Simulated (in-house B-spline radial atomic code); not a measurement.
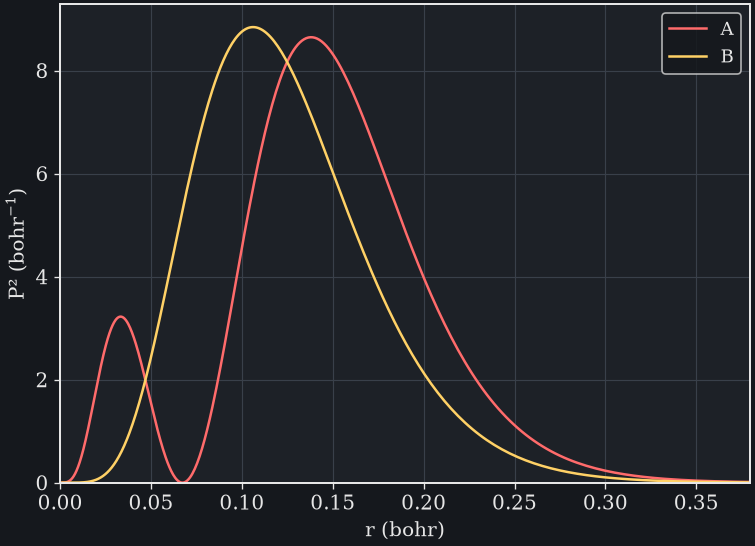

The americium ion Am⁷⁶⁺; electrons: [Ar] 3d1 (high spin). All numbers are computed, not measured: non-relativistic TPSSh, spin-polarised, spherical density, exact exchange averaged over the configuration, point nucleus, basis-set limit (an in-house B-spline radial code).

The plot shows the radial probability densities P² of 3d up and 3p up.

### Which curve belongs to which orbital?

A is 3p up; B is 3d up. 3d up: outer maximum at 0.106 bohr, ⟨r⟩ = 0.125 bohr, 0 nodes, eigenvalue −9630 eV; 3p up: outer maximum at 0.138 bohr, ⟨r⟩ = 0.146 bohr, 1 node, eigenvalue −9972 eV.

Cost: the run behind this took 0.2 s of wall time on one thread (processor not recorded).
